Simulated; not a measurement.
# Relaxation around Ge on the B site in BN

Ge on the B site in BN, a crystal with space group P6₃mc: neutral, in a supercell of 128 atoms whose total spin moment was set to 1 μB. The atoms were relaxed with r²SCAN.

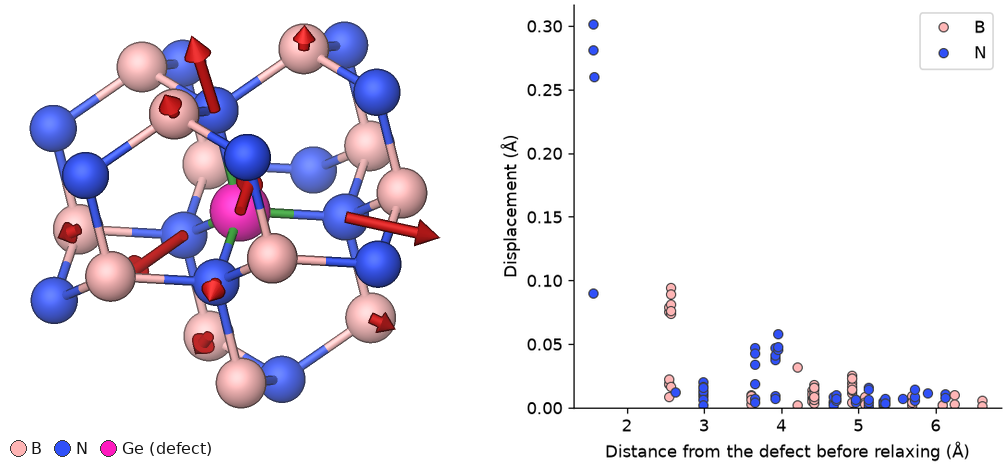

Left: the surroundings of the defect before relaxing, with arrows 5 times as long as the displacements. Right: how far each other atom moves.

The nearest neighbours of the Ge atom are four N. Their distance from it grows from 1.56 to 1.81 Å on average. They don't all do so alike: afterwards they lie between 1.79 and 1.85 Å away. Ge itself leaves the site's centre by 0.20 Å. The largest displacement of another atom is 0.30 Å; beyond 4.9 Å, half the shortest distance between a defect and its periodic image, no atom moves by more than 0.02 Å.

Cost of the run (relaxation of atoms, r2SCAN, spin-polarised, GeB63N64, 128 atoms, k-mesh 1×1×1, cutoff 500 eV): 16 min of wall time on 4 threads of Arm Neoverse V2, shared host.
